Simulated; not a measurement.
**Two runs on C2H3AgClN**

System: C2H3AgClN.
Method of run 1: RKS PBE0-D4/def2-TZVP.

The geometry comes from this level: r2SCAN-D4/def2-SVP. Text and figures count atoms from 1; the logs count them from 0 in places.

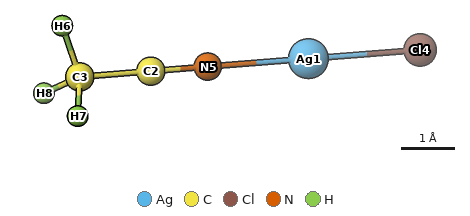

Figure 1. The structure as given in the input (ball-and-stick view, seen at a tilt; atoms are numbered from 1 in the order of the input). Sticks mark near contacts.

## Input, run 1
```yaml
crystal:
  periodic: [false, false, false]
  atoms:
    - {symbol: Ag, position_ang: [-0.007317, 0.012605, -2.840502]}
    - {symbol: C, position_ang: [-0.000934, -0.000663, 0.366299]}
    - {symbol: C, position_ang: [0.004277, -0.007754, 1.812463]}
    - {symbol: Cl, position_ang: [-0.008289, 0.019167, -5.112152]}
    - {symbol: N, position_ang: [-0.004762, 0.005438, -0.792915]}
    - {symbol: H, position_ang: [0.266632, 0.990908, 2.192839]}
    - {symbol: H, position_ang: [0.741648, -0.735820, 2.182673]}
    - {symbol: H, position_ang: [-0.991256, -0.283880, 2.191284]}
basis:
  gaussian: {orbitals: def2-TZVP, initial_orbitals: start.molden}
hamiltonian: {xc: pbe0, dispersion: d4}
scf: {omitted_lower_state_checks: [starts]}
output: {orbitals: {seedname: orbitals}}
```

Launched with:
```bash
dft run in.yaml --threads 2 --pin off --events-out ev --progress --plain --max-ram 4352MiB
```

Hardware: 2 threads of Intel Xeon, 84 GiB of memory available, shared host.

## Output (run 1)
```
Functional definition: PBE0
  parameter a = 0.25
  parameter kappa = 0.804
  parameter beta = 0.06672455060314922
  exchange = (1 - a)*pbe_x(kappa = kappa, mu = beta*pi^2/3) + a*exact_x
  correlation = pbe_c(beta = beta)
these checks for a lower state are left out or cut short: starts
1301 factors; their error is unknown
mean field evaluation 1: about -20127.2279 eV, gradient 1.4e2 eV
mean field evaluation 2: about -20129.8602 eV, gradient 3.0e0 eV
mean field evaluation 4: about -20129.9499 eV, gradient 3.3e-1 eV
mean field evaluation 8: about -20129.9500 eV, gradient 1.8e-5 eV
mean field -20129.95002818 eV, -739.7620189655 hartree, gradient 1.8e-5 eV, S^2 0.000000; 0 other end points of the search recorded, 0 dependent functions left out
reference -20129.95006614 eV, -739.7620203606 hartree; 29, 29 occupied and 159, 159 virtual orbitals, 1301 factors
Total energy: -20130.09085138 eV, -739.7671941225 hartree
Checks for a lower state left out: starts
```

For run 2 the input was changed thus:
```diff
-hamiltonian: {xc: pbe0, dispersion: d4}
+hamiltonian: {xc: {name: B97M-V}}
```

Predict how the results change.

The total energies belong to different models, so their difference says nothing on which is more stable or more accurate. The HOMO goes from −6.68 to −5.77 eV. The LUMO goes from −1.01 to −1.69 eV. On the same kind of shared host run 2 took about 2.6 times as long.

## Output (run 2)
```
Functional definition: B97M-V
  parameter cx00 = 1.000
  parameter cx01 = 1.308
  parameter cx02 = 1.901
  parameter cx10 = 0.416
  parameter cx11 = 3.070
  parameter css00 = 1.000
  parameter css02 = -1.855
  parameter css10 = -5.668
  parameter css32 = -20.497
  parameter css42 = -20.364
  parameter cos00 = 1.000
  parameter cos01 = 1.573
  parameter cos03 = -6.298
  parameter cos10 = 2.535
  parameter cos32 = -6.427
  parameter b = 6.0
  parameter c = 0.01
  gx(w, u) = cx00 + cx01*u + cx02*u^2 + (cx10 + cx11*u)*w
  gss(w, u) = css00 + css02*u^2 + css10*w + (css32*w^3 + css42*w^4)*u^2
  gos(w, u) = cos00 + cos01*u + cos03*u^3 + cos10*w + cos32*w^3*u^2
  exchange = spin_sum(e_x_unif_s*gx(b97_w, b97_u_x))
  correlation = spin_sum(e_c_pw_mod_same_spin*gss(b97_w, b97_u_same))
      + integral(e_c_pw_mod_opposite_spin*gos(b97_w_opposite, b97_u_opposite)) + vv10(b, c)
these checks for a lower state are left out or cut short: starts
1256 factors; their error is unknown
mean field evaluation 1: about -20134.7949 eV, gradient 1.8e1 eV
mean field evaluation 2: about -20134.9829 eV, gradient 2.5e-1 eV
mean field evaluation 4: about -20134.9682 eV, gradient 1.3e-3 eV
mean field -20134.96815348 eV, -739.9464316688 hartree, gradient 2.8e-5 eV, S^2 0.000000; 0 other end points of the search recorded, 0 dependent functions left out
reference -20134.96822839 eV, -739.9464344218 hartree; 29, 29 occupied and 159, 159 virtual orbitals, 1256 factors
Total energy: -20134.96822839 eV, -739.9464344218 hartree
Checks for a lower state left out: starts
```

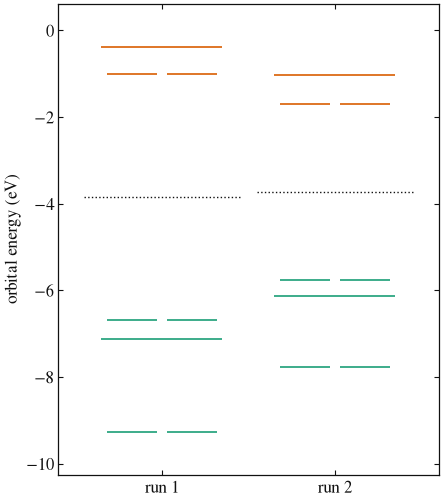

Figure 2. The five highest filled and three lowest empty orbital energies of the two runs; the dotted lines part filled from empty levels. The HOMO–LUMO gap is 5.67 eV in run 1 and 4.08 eV in run 2.

## The two runs side by side

```tsv
quantity	run 1	run 2
outcome	converged	converged
total energy (hartree)	−739.767194	−739.946434
HOMO (eV)	−6.68	−5.77
LUMO (eV)	−1.01	−1.69
basis functions	188	188
wall time (shared host)	2.1 s	5.5 s
```
